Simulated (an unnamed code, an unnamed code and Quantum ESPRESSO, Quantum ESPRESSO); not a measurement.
## Computing U for Rh in AgRhO2 in the delafossite structure

Wanted: U for Rh in AgRhO2 in the delafossite structure without fitting to experiment, with its cost and its spread between recipes.

Program: the unnamed code and Quantum ESPRESSO 7.5. Level of theory: functionals named at each step; plane waves, U on orthogonalised atomic orbitals unless named otherwise, collinear spin, no spin–orbit coupling. Results are calculated unless marked as measured.

### 1. The starting structure

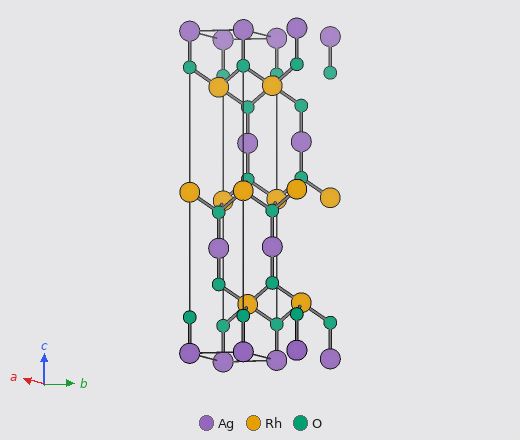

The cell as given, from a free direction (silver purple, rhodium orange, oxygen teal). 1×2×1 cells are drawn. This picture shows the conventional cell, with its axes. Some periodic images of atoms are drawn too.

This cell was built for the study (delafossite prototype, lattice guessed from radii), not taken from an experiment; the compound need not form in this structure.

The cell was relaxed beforehand in the unnamed code under PBE with U = 1.8 eV on Rh d, ortho-atomic projectors, D3(BJ) dispersion, from parallel moments.

### 2. The reference order

The response depends on the magnetic state, so a state is chosen first, with a typed U.

One start converged, under PBE with U = 1.9 eV on Rh d, ortho-atomic projectors, Quantum ESPRESSO with GBRV potentials.

pw.in

```
&control
  calculation = 'scf'
  prefix = 'pw'
  outdir = './tmp/'
  pseudo_dir = './pseudo/'
  verbosity = 'low'
/
&system
  ibrav = 0
  nat = 4
  ntyp = 3
  ecutwfc = 45
  ecutrho = 360
  nbnd = 33
  occupations = 'smearing'
  smearing = 'fd'
  degauss = 0.00367493
  nspin = 2
  starting_magnetization(1) = 0.0667
/
&electrons
  conv_thr = 1.0e-08
  electron_maxstep = 120
  mixing_beta = 0.3
  mixing_mode = 'plain'
/
ATOMIC_SPECIES
  Rh 102.9055 Rh.upf
  Ag 107.8682 Ag.upf
  O 15.9990 O.upf
CELL_PARAMETERS angstrom
  1.53924650 0.88868438 6.23465860
  -1.53924650 0.88868438 6.23465860
  0.00000000 -1.77736876 6.23465860
ATOMIC_POSITIONS crystal
  Rh 0.50000000 0.50000000 0.50000000
  Ag 0.00000000 0.00000000 0.00000000
  O 0.11218045 0.11218045 0.11218045
  O 0.88781955 0.88781955 0.88781955
K_POINTS automatic
  8 8 8 0 0 0
HUBBARD {ortho-atomic}
U Rh-4d 1.9
```

Started as:

```console
$ OMP_NUM_THREADS=1 mpirun -n 4 pw.x -nk 4 -in pw.in > pw.out
```

The log of the run:

```text
Program PWSCF v.7.5 starts
[...]
unit-cell volume          =     345.3156 (a.u.)^3
     number of atoms/cell      =            4
[...]
number of electrons       =        46.00
     number of Kohn-Sham states=           33
     kinetic-energy cutoff     =      45.0000  Ry
     charge density cutoff     =     360.0000  Ry
     scf convergence threshold =      1.0E-08
[...]
Exchange-correlation= SLA  PW   PBE  PBE
[...]
Hubbard projectors: ortho-atomic
     Hubbard parameters of DFT+U (Dudarev formulation) in eV:
[...]
atomic species   magnetization
[...]
12 Sym. Ops., with inversion, found
[...]
number of k points=    65  Fermi-Dirac smearing, width (Ry)=  0.0037
[...]
Number of occupied Hubbard levels =    7.5000
     Atomic wfc used for Hubbard projectors are orthogonalized
[...]
iteration #  1     ecut=    45.00 Ry     beta= 0.30
[...]
Number of occupied Hubbard levels =    7.5851
[...]
total energy              =    -530.00369817 Ry
     estimated scf accuracy    <       3.78776786 Ry
     total magnetization       =     0.85 Bohr mag/cell
     absolute magnetization    =     0.93 Bohr mag/cell
     iteration #  2     ecut=    45.00 Ry     beta= 0.30
[...]
total energy              =    -530.65996684 Ry
     estimated scf accuracy    <       3.50251207 Ry
[...]
atom   3 (R=0.130)  charge=  5.5828  magn= -0.0001
     atom   4 (R=0.130)  charge=  5.5828  magn= -0.0001
     End of self-consistent calculation
     =================== HUBBARD OCCUPATIONS ===================
     ------------------------ ATOM    1 ------------------------
     Tr[ns(  1)] (up, down, total) =   3.76233  3.76233  7.52466
     Atomic magnetic moment for atom   1 =  -0.00001
     SPIN  1
     eigenvalues:
       0.407  0.407  0.979  0.985  0.985
     eigenvectors (columns):
       0.000 -0.000  1.000 -0.000  0.000
      -0.634 -0.461  0.000  0.190 -0.590
[...]
occupation matrix ns (before diag.):
[...]
SPIN  2
     eigenvalues:
[...]
eigenvectors (columns):
[...]
occupation matrix ns (before diag.):
[...]
0.000 -0.000 -0.281  0.762 -0.000
       0.000 -0.281  0.000 -0.000  0.762
     Number of occupied Hubbard levels =    7.5247
     Number of k-points >= 100: set verbosity='high' to print the bands.
     the Fermi energy is    13.2239 ev
!    total energy              =    -531.21197224 Ry
     estimated scf accuracy    <          5.5E-09 Ry
     smearing contrib. (-TS)   =      -0.00000005 Ry
     internal energy E=F+TS    =    -531.21197219 Ry
     The total energy is F=E-TS. E is the sum of the following terms:
     one-electron contribution =    -211.87598734 Ry
     hartree contribution      =     132.92354881 Ry
     xc contribution           =     -73.43814588 Ry
     ewald contribution        =    -378.89577355 Ry
     Hubbard energy            =       0.07438577 Ry
     total magnetization       =    -0.00 Bohr mag/cell
     absolute magnetization    =     0.00 Bohr mag/cell
     convergence has been achieved in  13 iterations
=------------------------------------------------------------------------------=
   JOB DONE.
=------------------------------------------------------------------------------=
```

The job ended after 2.3 min (4 MPI ranks of Arm Neoverse V2, shared host; peak memory 0.66 GiB).

No atom keeps a moment above 0.05 μB.

### 3. Reference state for the response (PBE, q = 0 alone, QE, GBRV)

The response needs a tightly converged ground state with the Hubbard machinery on and a vanishing or chosen U.

The potential files are GBRV's for PBE; pw.x takes the functional from them. The tables below number the atoms in the order of the source structure, while pw.in lists the atoms with a U first.

pw.in, as its differences from that of step 2:

```diff
@@ -13,3 +13,4 @@
   ecutrho = 360
-  nbnd = 33
+  nbnd = 32
+  force_symmorphic = .true.
   occupations = 'smearing'
@@ -17,7 +18,5 @@
   degauss = 0.00367493
-  nspin = 2
-  starting_magnetization(1) = 0.0667
 /
 &electrons
-  conv_thr = 1.0e-08
+  conv_thr = 1.0e-11
   electron_maxstep = 120
@@ -40,4 +39,4 @@
 K_POINTS automatic
-  8 8 8 0 0 0
+  6 6 6 0 0 0
 HUBBARD {ortho-atomic}
-U Rh-4d 1.9
+U Rh-4d 1e-08
```

The log of the run:

```text
[banner, memory and clock lines left out]
Program PWSCF v.7.5 starts
[...]
unit-cell volume          =     345.3156 (a.u.)^3
     number of atoms/cell      =            4
[...]
number of electrons       =        46.00
     number of Kohn-Sham states=           32
     kinetic-energy cutoff     =      45.0000  Ry
     charge density cutoff     =     360.0000  Ry
     scf convergence threshold =      1.0E-11
[...]
Exchange-correlation= SLA  PW   PBE  PBE
[...]
Hubbard projectors: ortho-atomic
     Hubbard parameters of DFT+U (Dudarev formulation) in eV:
[...]
12 Sym. Ops., with inversion, found
[...]
number of k points=    32  Fermi-Dirac smearing, width (Ry)=  0.0037
[...]
Number of occupied Hubbard levels =    7.5000
     Atomic wfc used for Hubbard projectors are orthogonalized
[...]
iteration #  1     ecut=    45.00 Ry     beta= 0.30
[...]
Number of occupied Hubbard levels =    7.2183
[...]
total energy              =    -530.51923907 Ry
     estimated scf accuracy    <       2.92945230 Ry
     iteration #  2     ecut=    45.00 Ry     beta= 0.30
[...]
total energy              =    -531.15323981 Ry
     estimated scf accuracy    <       0.70943888 Ry
     iteration #  3     ecut=    45.00 Ry     beta= 0.30
[...]
total energy              =    -531.28016584 Ry
     estimated scf accuracy    <       0.07442164 Ry
[...]
k = 1.0530 0.6079-0.3466 (  1762 PWs)   bands (ev):
[...]
k =-0.0000 0.0000 0.1733 (  1765 PWs)   bands (ev):
[...]
k =-0.0000-0.4053 0.2311 (  1763 PWs)   bands (ev):
[...]
k =-0.0000 1.6211-0.0578 (  1754 PWs)   bands (ev):
[...]
k =-0.0000 1.2159-0.0000 (  1763 PWs)   bands (ev):
[...]
k =-0.0000 0.8106 0.0578 (  1765 PWs)   bands (ev):
[...]
k =-0.3510-0.2026 0.2888 (  1756 PWs)   bands (ev):
[...]
k = 1.4039 0.8106-0.2888 (  1765 PWs)   bands (ev):
[...]
k = 1.4039-0.0000-0.1733 (  1762 PWs)   bands (ev):
[...]
k =-0.0000 2.0264 0.0578 (  1753 PWs)   bands (ev):
[...]
k =-0.0000 1.6211 0.1155 (  1767 PWs)   bands (ev):
[...]
k = 1.7549 0.6079-0.1733 (  1758 PWs)   bands (ev):
[...]
k = 0.0000 0.0000-0.5199 (  1790 PWs)   bands (ev):
[...]
9.0729   9.0729  10.9461  10.9461  11.4012  11.4012  12.9553  15.2571
    15.7849  15.7849  17.2490  21.5360  23.8775  29.3638  30.0143  30.0143
     the Fermi energy is    13.3216 ev
!    total energy              =    -531.28831036 Ry
     estimated scf accuracy    <          3.8E-12 Ry
     smearing contrib. (-TS)   =      -0.00001946 Ry
     internal energy E=F+TS    =    -531.28829090 Ry
     The total energy is F=E-TS. E is the sum of the following terms:
     one-electron contribution =    -211.85395873 Ry
     hartree contribution      =     132.88493745 Ry
     xc contribution           =     -73.42349606 Ry
     ewald contribution        =    -378.89577355 Ry
     Hubbard energy            =       0.00000000 Ry
     convergence has been achieved in  14 iterations
```

The job ended after 37 s (4 MPI ranks; peak memory 0.52 GiB).

Read from the output:

```yaml
final_state: non-magnetic
```

### 4. Reference state for the response, fixed occupations (PBE, q = 0 alone, QE, GBRV)

hp.x divides by the density of states at the Fermi energy when occupations are smeared, so a state with whole occupations is run again with fixed ones.

pw.in, as its differences from that of step 3:

```diff
@@ -15,5 +15,3 @@
   force_symmorphic = .true.
-  occupations = 'smearing'
-  smearing = 'fd'
-  degauss = 0.00367493
+  occupations = 'fixed'
 /
@@ -24,2 +22,4 @@
   mixing_mode = 'plain'
+  startingpot = 'file'
+  startingwfc = 'file'
 /
```

The log of the run:

```text
[banner, memory and clock lines left out]
Program PWSCF v.7.5 starts
[...]
unit-cell volume          =     345.3156 (a.u.)^3
     number of atoms/cell      =            4
[...]
number of electrons       =        46.00
     number of Kohn-Sham states=           32
     kinetic-energy cutoff     =      45.0000  Ry
     charge density cutoff     =     360.0000  Ry
     scf convergence threshold =      1.0E-11
[...]
Exchange-correlation= SLA  PW   PBE  PBE
[...]
Hubbard projectors: ortho-atomic
     Hubbard parameters of DFT+U (Dudarev formulation) in eV:
[...]
12 Sym. Ops., with inversion, found
[...]
number of k points=    32
[...]
Number of occupied Hubbard levels =    7.5349
     Atomic wfc used for Hubbard projectors are orthogonalized
[...]
iteration #  1     ecut=    45.00 Ry     beta= 0.30
[...]
Number of occupied Hubbard levels =    7.5349
[...]
total energy              =    -531.28830761 Ry
     estimated scf accuracy    <          5.2E-09 Ry
     iteration #  2     ecut=    45.00 Ry     beta= 0.30
[...]
total energy              =    -531.28830761 Ry
     estimated scf accuracy    <          1.5E-09 Ry
     iteration #  3     ecut=    45.00 Ry     beta= 0.30
[...]
total energy              =    -531.28830761 Ry
     estimated scf accuracy    <          4.3E-10 Ry
     iteration #  4     ecut=    45.00 Ry     beta= 0.30
[...]
k =-0.7020 1.6211-0.0578 (  1763 PWs)   bands (ev):
[...]
k =-0.7020 1.2159-0.0000 (  1764 PWs)   bands (ev):
[...]
k = 1.0530 0.6079-0.3466 (  1762 PWs)   bands (ev):
[...]
k =-0.0000 0.0000 0.1733 (  1765 PWs)   bands (ev):
[...]
k =-0.0000-0.4053 0.2311 (  1763 PWs)   bands (ev):
[...]
k =-0.0000 1.6211-0.0578 (  1754 PWs)   bands (ev):
[...]
k =-0.0000 1.2159-0.0000 (  1763 PWs)   bands (ev):
[...]
k =-0.0000 0.8106 0.0578 (  1765 PWs)   bands (ev):
[...]
k =-0.3510-0.2026 0.2888 (  1756 PWs)   bands (ev):
[...]
k = 1.4039 0.8106-0.2888 (  1765 PWs)   bands (ev):
[...]
k = 1.4039-0.0000-0.1733 (  1762 PWs)   bands (ev):
[...]
k =-0.0000 2.0264 0.0578 (  1753 PWs)   bands (ev):
[...]
k =-0.0000 1.6211 0.1155 (  1767 PWs)   bands (ev):
[...]
k = 1.7549 0.6079-0.1733 (  1758 PWs)   bands (ev):
[...]
k = 0.0000 0.0000-0.5199 (  1790 PWs)   bands (ev):
[...]
9.0728   9.0728  10.9461  10.9461  11.4014  11.4014  12.9554  15.2571
    15.7851  15.7851  17.2491  21.5361  23.8776  29.3637  30.0144  30.0144
     highest occupied, lowest unoccupied level (ev):    13.0251   13.6031
!    total energy              =    -531.28830761 Ry
     estimated scf accuracy    <          7.3E-12 Ry
     The total energy is the sum of the following terms:
     one-electron contribution =    -211.85413857 Ry
     hartree contribution      =     132.88514009 Ry
     xc contribution           =     -73.42353557 Ry
     ewald contribution        =    -378.89577355 Ry
     Hubbard energy            =       0.00000000 Ry
     convergence has been achieved in   5 iterations
```

Wall time 15 s (4 MPI ranks); peak memory 0.59 GiB.

Read from the output:

```
final state : non-magnetic
```

### 5. PBE, q = 0 alone, QE, GBRV

The cheapest recipe shifts the site in the one cell. hp.x does this by perturbation theory on a saved ground state with a vanishing U.

hp.in

```
&inputhp
  prefix = 'pw'
  outdir = './tmp/'
  nq1 = 1, nq2 = 1, nq3 = 1
  conv_thr_chi = 1.0e-06
  iverbosity = 2
/
```

Started as:

```console
$ OMP_NUM_THREADS=1 mpirun -n 4 hp.x -nk 4 -in hp.in > hp.out
```

The log of the run:

```text
[banner, memory and clock lines left out]
Program HP v.7.5 starts
[...]
Calculation of Hubbard parameters using the HP code based on DFPT
[...]
Exchange-correlation= PBE
[...]
unit-cell volume          =      345.3156 (a.u.)^3
     number of atoms/cell      =             4
[...]
Input Hubbard parameters (in eV):
[...]
The grid of q-points ( 1, 1, 1)  (  1 q-points ) :
[...]
Calculation for q #   1 = (   0.0000000   0.0000000   0.0000000 )
[...]
G cutoff = 1368.6738  (  39875 G-vectors)     FFT grid: ( 75, 75, 75)
     G cutoff =  684.3369  (  14103 G-vectors)  smooth grid: ( 54, 54, 54)
[...]
Atomic wfc used for the projector on the Hubbard manifold are orthogonalized
[...]
atom #  1   q point #   1   iter #   1
      chi:   1  -0.2743616195
[...]
atom #  1   q point #   1   iter #   2
      chi:   1  -0.0113289871   residue:    0.2630326323
[...]
atom #  1   q point #   1   iter #   3
      chi:   1  -0.1085082667   residue:    0.0971792795
[...]
atom #  1   q point #   1   iter #   4
      chi:   1  -0.1106937103   residue:    0.0021854437
[...]
atom #  1   q point #   1   iter #   5
      chi:   1  -0.1093846258   residue:    0.0013090846
[...]
atom #  1   q point #   1   iter #   6
      chi:   1  -0.1092646514   residue:    0.0001199744
[...]
chi:   1  -0.1092114567   residue:    0.0000531947
[...]
chi:   1  -0.1091898976   residue:    0.0000215592
[...]
chi:   1  -0.1091984412   residue:    0.0000085437
[...]
atom #  1   q point #   1   iter #  10
      chi:   1  -0.1092107571   residue:    0.0000123159
[...]
atom #  1   q point #   1   iter #  11
      chi:   1  -0.1092077271   residue:    0.0000030300
[...]
atom #  1   q point #   1   iter #  12
      chi:   1  -0.1092086877   residue:    0.0000009605
[...]
CONVERGENCE HAS BEEN REACHED
[...]
q #   1 =  0.000000000   0.000000000   0.000000000
     Post-processing calculation of Hubbard parameters ...
[...]
```

Elapsed: 2.8 min, on 4 MPI ranks; peak memory 0.75 GiB; 11 min of CPU time.

Site by site:

```
               site  electrons  χ₀ (1/eV)  χ (1/eV)  U (eV)
Rh (site 1 of hp.x)      7.535    -0.2744   -0.1092    5.51
```

For Rh the on-site elements alone give 1/χ₀ − 1/χ = 5.51 eV, and the program reports 5.51 eV from the full matrices.

U on Rh is 5.51 eV. All images of the site are shifted together here, so the value is not converged.

Spin is switched off in this run, so a non-magnetic state is imposed, not found.

### 6. SCF at the computed U (PBE+U (5.51 eV, computed), QE, GBRV)

A last run at the computed value shows what it does to the state.

pw.in, as its differences from that of step 4:

```diff
@@ -14,7 +14,8 @@
   nbnd = 32
-  force_symmorphic = .true.
-  occupations = 'fixed'
+  occupations = 'smearing'
+  smearing = 'fd'
+  degauss = 0.00367493
 /
 &electrons
-  conv_thr = 1.0e-11
+  conv_thr = 1.0e-08
   electron_maxstep = 120
@@ -22,4 +23,2 @@
   mixing_mode = 'plain'
-  startingpot = 'file'
-  startingwfc = 'file'
 /
@@ -41,2 +40,2 @@
 HUBBARD {ortho-atomic}
-U Rh-4d 1e-08
+U Rh-4d 5.51
```

Started as:

```console
$ OMP_NUM_THREADS=1 mpirun -n 4 pw.x -nk 4 -in pw.in > pw.out
```

The log of the run:

```text
[banner, memory and clock lines left out]
Program PWSCF v.7.5 starts
[...]
unit-cell volume          =     345.3156 (a.u.)^3
     number of atoms/cell      =            4
[...]
number of electrons       =        46.00
     number of Kohn-Sham states=           32
     kinetic-energy cutoff     =      45.0000  Ry
     charge density cutoff     =     360.0000  Ry
     scf convergence threshold =      1.0E-08
[...]
estimated scf accuracy    <          7.5E-09 Ry
     smearing contrib. (-TS)   =      -0.00000000 Ry
     internal energy E=F+TS    =    -531.07533285 Ry
     The total energy is F=E-TS. E is the sum of the following terms:
     one-electron contribution =    -211.85905424 Ry
     hartree contribution      =     132.93148120 Ry
     xc contribution           =     -73.45485858 Ry
     ewald contribution        =    -378.89577355 Ry
     Hubbard energy            =       0.20287232 Ry
     convergence has been achieved in  12 iterations
[key lines of the parts left out:]
!    total energy              =    -531.07533285 Ry
the Fermi energy is    12.9797 ev
```

Run time: 32 s. Hardware: 4 MPI ranks; peak memory 0.48 GiB.

Read from the output:

- final state: non-magnetic

### 7. Reference state for the response (PBE, q-mesh 2×2×2, QE, GBRV)

The response needs a tightly converged ground state with the Hubbard machinery on and a vanishing or chosen U.

pw.in, as its differences from that of step 6:

```diff
@@ -14,2 +14,3 @@
   nbnd = 32
+  force_symmorphic = .true.
   occupations = 'smearing'
@@ -19,3 +20,3 @@
 &electrons
-  conv_thr = 1.0e-08
+  conv_thr = 1.0e-11
   electron_maxstep = 120
@@ -40,2 +41,2 @@
 HUBBARD {ortho-atomic}
-U Rh-4d 5.51
+U Rh-4d 1e-08
```

The log of the run:

```text
[banner, memory and clock lines left out]
Program PWSCF v.7.5 starts
[...]
unit-cell volume          =     345.3156 (a.u.)^3
     number of atoms/cell      =            4
[...]
number of electrons       =        46.00
     number of Kohn-Sham states=           32
     kinetic-energy cutoff     =      45.0000  Ry
     charge density cutoff     =     360.0000  Ry
     scf convergence threshold =      1.0E-11
[...]
estimated scf accuracy    <          3.8E-12 Ry
     smearing contrib. (-TS)   =      -0.00001946 Ry
     internal energy E=F+TS    =    -531.28829090 Ry
     The total energy is F=E-TS. E is the sum of the following terms:
     one-electron contribution =    -211.85395873 Ry
     hartree contribution      =     132.88493745 Ry
     xc contribution           =     -73.42349606 Ry
     ewald contribution        =    -378.89577355 Ry
     Hubbard energy            =       0.00000000 Ry
     convergence has been achieved in  14 iterations
[key lines of the parts left out:]
!    total energy              =    -531.28831036 Ry
the Fermi energy is    13.3216 ev
```

Run time: 37 s. Hardware: 4 MPI ranks; peak memory 0.55 GiB; 2.4 min of CPU time.

This step gave:

* final state: non-magnetic

### 8. Reference state for the response, fixed occupations (PBE, q-mesh 2×2×2, QE, GBRV)

hp.x divides by the density of states at the Fermi energy when occupations are smeared, so a state with whole occupations is run again with fixed ones.

pw.in, as its differences from that of step 7:

```diff
@@ -15,5 +15,3 @@
   force_symmorphic = .true.
-  occupations = 'smearing'
-  smearing = 'fd'
-  degauss = 0.00367493
+  occupations = 'fixed'
 /
@@ -24,2 +22,4 @@
   mixing_mode = 'plain'
+  startingpot = 'file'
+  startingwfc = 'file'
 /
```

The log of the run:

```text
[banner, memory and clock lines left out]
Program PWSCF v.7.5 starts
[...]
unit-cell volume          =     345.3156 (a.u.)^3
     number of atoms/cell      =            4
[...]
number of electrons       =        46.00
     number of Kohn-Sham states=           32
     kinetic-energy cutoff     =      45.0000  Ry
     charge density cutoff     =     360.0000  Ry
     scf convergence threshold =      1.0E-11
[...]
highest occupied, lowest unoccupied level (ev):    13.0251   13.6031
!    total energy              =    -531.28830761 Ry
     estimated scf accuracy    <          7.3E-12 Ry
     The total energy is the sum of the following terms:
     one-electron contribution =    -211.85413857 Ry
     hartree contribution      =     132.88514009 Ry
     xc contribution           =     -73.42353557 Ry
     ewald contribution        =    -378.89577355 Ry
     Hubbard energy            =       0.00000000 Ry
     convergence has been achieved in   5 iterations
```

The job ended after 15 s (4 MPI ranks; peak memory 0.64 GiB; 58 s of CPU time).

Read from the output:

- final state: non-magnetic

(Part 1 of 3 ends here.)

[Logs and program files are shortened in this print: banners, set-up blocks, solver, clock and traceback lines can be left out without a mark of their own.]

[Logs are printed without paths, hosts, clocks, repeated set-up lines and the standing remarks that a program may print on its own settings, such as how far it seeks lower states.]

[Hosts, paths, dates, database ids (printed as entryN), source tags and the programs' standing remarks are cut or masked in the printed files.]

[Where a cell is said to come from a database of computed structures, the database is the Materials Project.]
